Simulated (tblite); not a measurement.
**Geometry relaxation, with input and output: C4H15NOSi2**

System: C4H15NOSi2.
Method: GFN2-xTB geometry optimisation, gas phase (tblite 0.8.0).

It belongs to a series of runs on one base structure; here: H on Si replaced by NMe2.

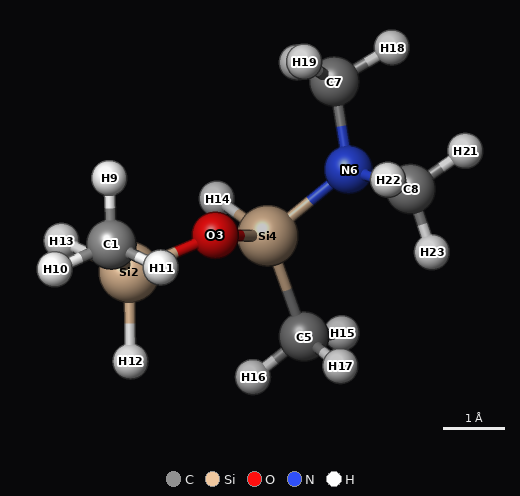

Figure 1. The starting structure (ball-and-stick view, seen at a tilt; atoms are numbered from 1 in the order of the input). Bond lengths as drawn: C–H 1.08 to 1.11 Å, C–N 1.46 to 1.47 Å, C–Si 1.83 to 1.86 Å, H–Si 1.47 to 1.48 Å, N–Si 1.74 Å and O–Si 1.64 to 1.67 Å.

Input file:
```
{"job": {"kind": "relax", "xc": "GFN2-xTB", "basis": "xTB"}, "charge": 0, "multiplicity": 1}
C      3.282600    -0.403400     1.547900
Si     2.503600    -0.013600    -0.097700
O      0.863300    -0.081000    -0.055500
Si    -0.421500     0.138600    -1.098300
C     -0.593500     1.848300    -1.732000
N     -1.823000    -0.338300    -0.190300
C     -2.087800    -1.758600     0.051100
C     -2.221300     0.423700     1.007500
H      3.008800    -1.409100     1.887100
H      4.361500    -0.350000     1.499900
H      2.940600     0.306200     2.312800
H      2.915500     1.336200    -0.521300
H      2.998400    -0.975600    -1.095200
H     -0.293000    -0.826100    -2.214600
H     -1.491400     1.961000    -2.357800
H      0.266200     2.126700    -2.343800
H     -0.662700     2.584300    -0.924900
H     -3.122300    -1.923700     0.389300
H     -1.413700    -2.174900     0.818000
H     -1.972400    -2.349900    -0.857200
H     -3.257000     0.175800     1.302600
H     -1.566700     0.223600     1.856400
H     -2.218800     1.506800     0.825900
```

The first line tells a small driver script what to run in tblite; the rest is the geometry in Å.

Machine: 1 CPU thread, shared host.

Run as:
```bash
OMP_NUM_THREADS=1 python <driver script> task.json out
```

The program's output:
```
step      E/eV     max force
  0    -728.39947    2.156
  1    -728.50605    0.618
  2    -728.53068    0.373
  3    -728.55611    0.358
  4    -728.56846    0.406
  5    -728.58080    0.318
  6    -728.58717    0.217
  7    -728.59127    0.158
  8    -728.59446    0.115
  9    -728.59766    0.137
 10    -728.60048    0.146
 11    -728.60327    0.148
 12    -728.60673    0.152
 13    -728.61134    0.167
 14    -728.61630    0.153
 15    -728.62026    0.132
 16    -728.62324    0.143
 17    -728.62627    0.153
 18    -728.62971    0.130
 19    -728.63276    0.135
 20    -728.63499    0.139
 21    -728.63691    0.132
 22    -728.63919    0.131
 23    -728.64188    0.152
 24    -728.64425    0.109
 25    -728.64600    0.107
 26    -728.64765    0.110
 27    -728.64987    0.118
 28    -728.65271    0.125
 29    -728.65535    0.092
 30    -728.65711    0.075
 31    -728.65823    0.079
 32    -728.65920    0.091
 33    -728.66022    0.076
 34    -728.66121    0.061
 35    -728.66208    0.063
 36    -728.66293    0.076
 37    -728.66393    0.099
 38    -728.66515    0.098
 39    -728.66650    0.084
 40    -728.66775    0.074
 41    -728.66882    0.080
 42    -728.66984    0.090
 43    -728.67097    0.079
 44    -728.67219    0.087
 45    -728.67338    0.079
 46    -728.67449    0.089
 47    -728.67549    0.108
 48    -728.67645    0.077
 49    -728.67739    0.088
 50    -728.67852    0.080
 51    -728.67934    0.066
 52    -728.68020    0.057
 53    -728.68068    0.044
 54    -728.68099    0.043
 55    -728.68126    0.038
 56    -728.68156    0.037
 57    -728.68183    0.038
 58    -728.68208    0.050
 59    -728.68235    0.039
 60    -728.68268    0.043
 61    -728.68305    0.043
 62    -728.68340    0.032
 63    -728.68370    0.037
 64    -728.68403    0.041
 65    -728.68444    0.043
 66    -728.68489    0.050
 67    -728.68534    0.043
 68    -728.68580    0.044
 69    -728.68639    0.056
 70    -728.68725    0.067
 71    -728.68660    0.139
 72    -728.68859    0.047
 73    -728.68909    0.043
 74    -728.68949    0.132
 75    -728.69031    0.040
 76    -728.69072    0.040
 77    -728.68398    0.448
 78    -728.69243    0.043
 79    -728.69327    0.041
 80    -728.68389    0.521
 81    -728.69439    0.042
 82    -728.69519    0.043
 83    -728.68421    0.554
 84    -728.69626    0.043
 85    -728.69701    0.042
 86    -728.69049    0.466
 87    -728.69827    0.042
 88    -728.69899    0.054
 89    -728.69896    0.249
 90    -728.70057    0.075
 91    -728.70110    0.074
 92    -728.70260    0.137
 93    -728.70353    0.060
 94    -728.70401    0.044
 95    -728.70478    0.047
 96    -728.70551    0.044
 97    -728.70625    0.044
 98    -728.70674    0.039
 99    -728.70727    0.039
100    -728.70777    0.053
101    -728.70840    0.048
102    -728.70920    0.054
103    -728.71022    0.062
104    -728.71124    0.064
105    -728.71273    0.068
106    -728.71461    0.102
107    -728.71063    0.271
108    -728.71723    0.120
109    -728.71843    0.094
110    -728.72055    0.195
111    -728.72369    0.084
112    -728.72513    0.071
113    -728.72936    0.091
114    -728.73084    0.089
115    -728.73362    0.088
116    -728.73585    0.096
117    -728.73783    0.099
118    -728.74025    0.113
119    -728.74218    0.115
120    -728.74369    0.078
121    -728.74551    0.085
122    -728.74704    0.082
123    -728.74870    0.080
124    -728.75033    0.081
125    -728.75198    0.119
126    -728.75361    0.117
127    -728.75529    0.114
128    -728.75696    0.089
129    -728.75864    0.083
130    -728.76011    0.082
131    -728.76181    0.095
132    -728.76359    0.112
133    -728.76666    0.105
134    -728.76972    0.136
135    -728.77287    0.116
136    -728.77503    0.202
137    -728.77768    0.093
138    -728.77941    0.093
139    -728.78103    0.109
140    -728.78194    0.082
141    -728.78319    0.083
142    -728.78487    0.084
143    -728.78586    0.082
144    -728.78703    0.063
145    -728.78777    0.094
146    -728.78818    0.079
147    -728.78913    0.061
148    -728.79008    0.083
149    -728.79099    0.084
150    -728.79173    0.068
151    -728.79239    0.042
152    -728.79290    0.034
153    -728.79330    0.034
154    -728.79363    0.030
155    -728.79391    0.034
156    -728.79412    0.043
157    -728.79434    0.029
158    -728.79459    0.022
159    -728.79477    0.022
160    -728.79502    0.022
161    -728.79520    0.024
162    -728.79535    0.023
163    -728.79549    0.021
164    -728.79565    0.023
165    -728.79580    0.029
166    -728.79595    0.030
167    -728.79610    0.027
168    -728.79630    0.026
169    -728.79655    0.032
170    -728.79679    0.027
171    -728.79697    0.025
172    -728.79712    0.024
173    -728.79725    0.046
174    -728.79741    0.024
175    -728.79760    0.023
176    -728.79780    0.025
177    -728.79795    0.031
178    -728.79828    0.039
179    -728.79860    0.036
180    -728.79889    0.034
181    -728.79915    0.035
182    -728.79949    0.038
183    -728.79994    0.037
184    -728.80043    0.035
185    -728.80082    0.036
186    -728.80113    0.046
187    -728.80143    0.049
188    -728.80171    0.041
189    -728.80192    0.035
190    -728.80208    0.037
191    -728.80223    0.033
192    -728.80240    0.025
193    -728.80259    0.023
194    -728.80275    0.023
195    -728.80288    0.027
196    -728.80302    0.028
197    -728.80318    0.030
198    -728.80332    0.031
199    -728.80345    0.024
200    -728.80359    0.021
201    -728.80374    0.019
202    -728.80390    0.023
203    -728.80402    0.023
204    -728.80414    0.019
205    -728.80425    0.018
206    -728.80436    0.016
207    -728.80444    0.022
208    -728.80450    0.019
209    -728.80457    0.017
210    -728.80465    0.014
211    -728.80473    0.016
212    -728.80480    0.017
213    -728.80486    0.018
214    -728.80495    0.016
215    -728.80506    0.020
216    -728.80522    0.025
217    -728.80539    0.027
218    -728.80554    0.024
219    -728.80565    0.018
220    -728.80573    0.014
221    -728.80578    0.013
222    -728.80583    0.013
223    -728.80586    0.011
224    -728.80589    0.012
225    -728.80592    0.012
226    -728.80595    0.014
227    -728.80599    0.014
228    -728.80602    0.012
229    -728.80606    0.013
230    -728.80611    0.013
231    -728.80614    0.014
232    -728.80617    0.011
233    -728.80619    0.009
```

Trajectory as extended XYZ (Å, eV, eV/Å), 5 of the 234 frames kept, from step=0 to step=233:
```
23
Properties=species:S:1:pos:R:3:forces:R:3 step=0 energy=-728.39947
C     3.2826   -0.4034    1.5479   -0.3950  -0.1840   0.9490
Si    2.5036   -0.0136   -0.0977   -0.2930   0.1910  -0.8540
O     0.8633   -0.0810   -0.0555    0.2910   0.2530  -0.6100
Si   -0.4215    0.1386   -1.0983    0.1450  -1.9280   0.9540
C    -0.5935    1.8483   -1.7320   -0.2700   1.5680  -0.4870
N    -1.8230   -0.3383   -0.1903   -0.5860  -0.2070   0.8180
C    -2.0878   -1.7586    0.0511    0.0500   0.0300  -0.0120
C    -2.2213    0.4237    1.0075   -0.2900   0.1960  -0.4710
H     3.0088   -1.4091    1.8871    0.1200   0.2670  -0.0030
H     4.3615   -0.3500    1.4999    0.0500   0.0220  -0.0520
H     2.9406    0.3062    2.3128    0.1810  -0.2660  -0.1250
H     2.9155    1.3362   -0.5213   -0.1110  -0.0250   0.0170
H     2.9984   -0.9756   -1.0952   -0.1220   0.0100   0.0000
H    -0.2930   -0.8261   -2.2146    0.0170   0.1650   0.2670
H    -1.4914    1.9610   -2.3578    0.3880  -0.0580   0.2880
H     0.2662    2.1267   -2.3438   -0.1430  -0.0340   0.0980
H    -0.6627    2.5843   -0.9249    0.0100  -0.1120  -0.2180
H    -3.1223   -1.9237    0.3893    0.2260   0.3130  -0.0230
H    -1.4137   -2.1749    0.8180   -0.1240   0.1040  -0.1380
H    -1.9724   -2.3499   -0.8572    0.2000   0.2540  -0.0420
H    -3.2570    0.1758    1.3026    0.3760  -0.1270  -0.2140
H    -1.5667    0.2236    1.8564    0.0730  -0.0930   0.0540
H    -2.2188    1.5068    0.8259    0.2070  -0.3390  -0.1950
23
Properties=species:S:1:pos:R:3:forces:R:3 step=58 energy=-728.68208
C     3.0580   -0.3930    1.5075   -0.0100   0.0020  -0.0110
Si    2.6964    0.0106   -0.3116    0.0030  -0.0040  -0.0050
O     1.1061   -0.1629   -0.5802    0.0030   0.0140   0.0060
Si   -0.4151    0.0436   -1.1367    0.0050   0.0100  -0.0080
C    -0.6393    1.8658   -1.5966    0.0090   0.0090  -0.0050
N    -1.6334   -0.4188   -0.0192   -0.0080  -0.0020  -0.0270
C    -1.9973   -1.7963    0.1899    0.0100   0.0010   0.0060
C    -2.1855    0.4457    0.9940    0.0090  -0.0140  -0.0130
H     2.6843   -1.3766    1.7805   -0.0010   0.0050  -0.0050
H     4.1283   -0.3848    1.6935   -0.0130   0.0000   0.0020
H     2.6038    0.3280    2.1824   -0.0100  -0.0040  -0.0100
H     3.0765    1.3942   -0.6247   -0.0230  -0.0150   0.0090
H     3.3717   -0.9308   -1.2104   -0.0180  -0.0040   0.0030
H    -0.5294   -0.8609   -2.2815    0.0050   0.0090   0.0140
H    -1.6109    2.0506   -2.0410   -0.0040  -0.0060   0.0020
H     0.1168    2.1548   -2.3184    0.0030   0.0110  -0.0130
H    -0.5353    2.5249   -0.7405    0.0320   0.0050   0.0010
H    -3.0869   -1.9047    0.1882   -0.0100   0.0150   0.0000
H    -1.6220   -2.1639    1.1510    0.0220  -0.0320   0.0310
H    -1.5832   -2.4112   -0.6027    0.0090  -0.0070  -0.0050
H    -3.2790    0.3800    0.9908   -0.0010  -0.0100  -0.0010
H    -1.8311    0.1577    1.9908   -0.0050   0.0210   0.0240
H    -1.8980    1.4749    0.8050   -0.0090  -0.0060   0.0070
23
Properties=species:S:1:pos:R:3:forces:R:3 step=116 energy=-728.73585
C     2.3047   -0.5118    1.3558    0.0080  -0.0040  -0.0580
Si    2.4808   -0.2355   -0.5146    0.0420  -0.0460   0.0070
O     1.0444   -0.4368   -1.2484    0.0210   0.0670  -0.0430
Si   -0.4717    0.1641   -1.2725    0.0390  -0.0040  -0.0520
C    -0.4416    2.0470   -1.4403    0.0070  -0.0100   0.0360
N    -1.1846   -0.3063    0.2205    0.0090  -0.0140  -0.0160
C    -1.1858   -1.7099    0.5535   -0.0200  -0.0320   0.0160
C    -2.2340    0.4153    0.8906   -0.0450   0.0160   0.0260
H     2.0490   -1.5451    1.5821    0.0030   0.0510  -0.0070
H     3.2178   -0.2735    1.8920    0.0180  -0.0090  -0.0060
H     1.5115    0.1172    1.7501   -0.0200  -0.0120   0.0460
H     2.9626    1.1218   -0.7952    0.0070   0.0110   0.0220
H     3.3051   -1.2429   -1.1759    0.0310  -0.0570  -0.0020
H    -0.9993   -0.4853   -2.4807   -0.0370   0.0050   0.0240
H    -1.3474    2.5168   -1.0807   -0.0690   0.0460  -0.0120
H    -0.3273    2.3248   -2.4810    0.0230  -0.0080  -0.0490
H     0.3956    2.4727   -0.8985    0.0200   0.0140   0.0420
H    -2.1306   -2.1824    0.2585    0.0140  -0.0480   0.0520
H    -1.0492   -1.8402    1.6309   -0.0340  -0.0040   0.0000
H    -0.3721   -2.2064    0.0331   -0.0020   0.0230   0.0100
H    -3.2314    0.0813    0.5838   -0.0530  -0.0410  -0.0690
H    -2.1605    0.2689    1.9719    0.0660  -0.0040   0.0190
H    -2.1409    1.4732    0.6751   -0.0300   0.0610   0.0160
23
Properties=species:S:1:pos:R:3:forces:R:3 step=175 energy=-728.79760
C     2.3940   -0.5655    1.2941    0.0010  -0.0040  -0.0020
Si    2.5196   -0.3685   -0.5890    0.0160   0.0010  -0.0070
O     1.0472   -0.3083   -1.2699   -0.0020  -0.0120   0.0020
Si   -0.4850    0.2387   -1.2648   -0.0110  -0.0060  -0.0020
C    -0.5446    2.1279   -1.3465    0.0040  -0.0060  -0.0070
N    -1.2035   -0.2590    0.2170   -0.0050  -0.0050  -0.0010
C    -1.0568   -1.6172    0.6785    0.0000  -0.0140  -0.0020
C    -2.3675    0.3777    0.7791   -0.0120   0.0020   0.0080
H     2.0659   -1.5641    1.5705    0.0000  -0.0060   0.0010
H     3.3490   -0.3921    1.7807    0.0050   0.0060  -0.0010
H     1.6741    0.1361    1.7065    0.0080   0.0150   0.0160
H     3.2116    0.8779   -0.9320    0.0030   0.0000  -0.0020
H     3.1292   -1.5405   -1.2207    0.0020   0.0000  -0.0060
H    -1.0112   -0.3909   -2.4853    0.0020   0.0150   0.0030
H    -1.5136    2.4793   -1.6850    0.0040   0.0060  -0.0010
H     0.1975    2.4925   -2.0483   -0.0030  -0.0050  -0.0100
H    -0.3397    2.5854   -0.3837    0.0120   0.0150   0.0100
H    -1.9289   -2.2276    0.4158   -0.0130  -0.0110  -0.0030
H    -0.9466   -1.6326    1.7671    0.0060  -0.0010   0.0000
H    -0.1753   -2.0583    0.2243    0.0110   0.0030   0.0040
H    -3.2901   -0.1475    0.5036   -0.0110  -0.0140  -0.0040
H    -2.2933    0.3820    1.8707   -0.0190   0.0020   0.0110
H    -2.4370    1.4015    0.4275    0.0010   0.0200  -0.0050
23
Properties=species:S:1:pos:R:3:forces:R:3 step=233 energy=-728.80619
C     2.5736   -0.5238    1.2739    0.0000   0.0030   0.0030
Si    2.5357   -0.3799   -0.6177    0.0040  -0.0060   0.0010
O     1.0108   -0.3547   -1.1693    0.0000  -0.0030   0.0010
Si   -0.5019    0.2397   -1.2106   -0.0010   0.0020   0.0000
C    -0.4932    2.1313   -1.2690    0.0010   0.0020  -0.0010
N    -1.2894   -0.2622    0.2350    0.0030   0.0000   0.0030
C    -1.1131   -1.6020    0.7403    0.0010   0.0030   0.0030
C    -2.5308    0.3269    0.6717    0.0000  -0.0020  -0.0020
H     2.1265   -1.4555    1.6113    0.0010   0.0020   0.0030
H     3.5907   -0.4938    1.6539   -0.0010   0.0010  -0.0070
H     2.0216    0.2879    1.7403   -0.0030   0.0010   0.0030
H     3.1888    0.8579   -1.0540    0.0060   0.0030   0.0000
H     3.1018   -1.5654   -1.2646   -0.0010  -0.0030  -0.0020
H    -1.0054   -0.3446   -2.4631   -0.0010   0.0000  -0.0050
H    -1.4570    2.5259   -1.5728    0.0020   0.0060   0.0010
H     0.2394    2.4742   -1.9920   -0.0010  -0.0050   0.0000
H    -0.2386    2.5702   -0.3088   -0.0040   0.0010   0.0020
H    -1.9203   -2.2691    0.4145   -0.0060   0.0040  -0.0050
H    -1.1032   -1.5886    1.8344    0.0030   0.0000  -0.0010
H    -0.1683   -1.9969    0.3803   -0.0020  -0.0040   0.0010
H    -3.3986   -0.2318    0.2991    0.0020  -0.0020   0.0050
H    -2.5754    0.3325    1.7649    0.0020  -0.0030  -0.0070
H    -2.5987    1.3489    0.3122   -0.0050  -0.0010   0.0030
```

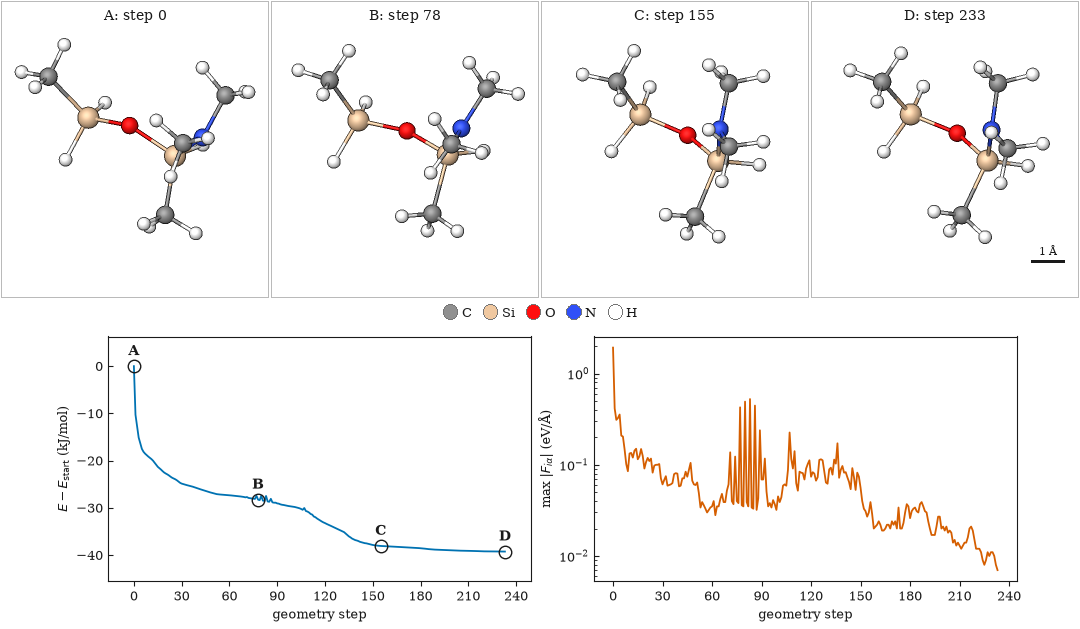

Figure 2. Frames of the relaxation (ball-and-stick view, seen at a tilt) above the curves, on which the letters mark them (steps are counted from 0).

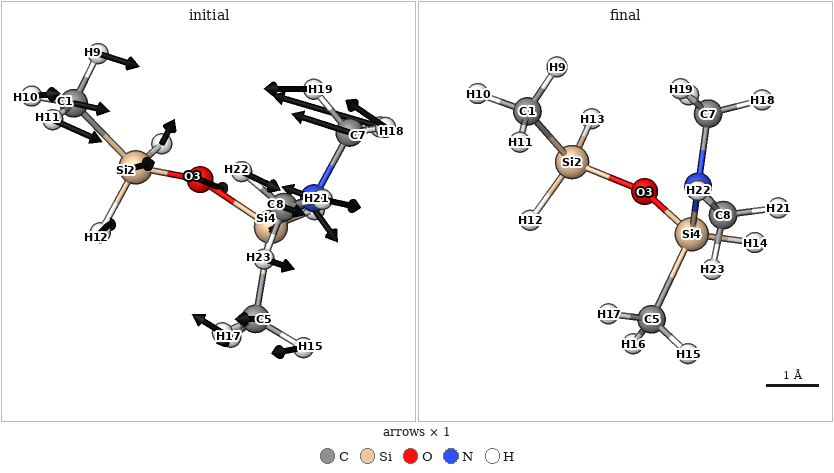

Figure 3. Before (left) and after (right) the relaxation, at one scale (ball-and-stick view, seen at a tilt). The black arrows give the displacements, at true length. Over 233 geometry steps the energy falls by 39.2 kJ/mol. The largest force component goes from 1.9 to 0.007 eV/Å. The atom that moves furthest after the best rigid fit is H20 (2.22 Å). By element the largest moves are H 2.22 Å, C 1.21 Å, O 1.15 Å, N 0.68 Å, Si 0.63 Å. Among the contacts that change: Si4–C5 1.831 → 1.893 Å, O3–Si4 1.669 → 1.626 Å, C1–Si2 1.862 → 1.897 Å, N6–C8 1.474 → 1.442 Å. Among the angles that change: Si2–O3–Si4 138.4° → 152.8°, N6–Si4–H14 106.6° → 116.3°, O3–Si4–H14 108.6° → 101.2°. (Atoms are counted from 1 in the order of the input.)

Key numbers:

```json
{"quantity": "outcome", "value": "converged"}
{"quantity": "total energy", "value": "−728.8062 eV"}
{"quantity": "wall time", "value": "6.9 s"}
{"quantity": "peak memory", "value": "0.18 GiB"}
```

Hardware: one thread of Intel Xeon at 2.5 GHz. The machine was shared with other jobs.
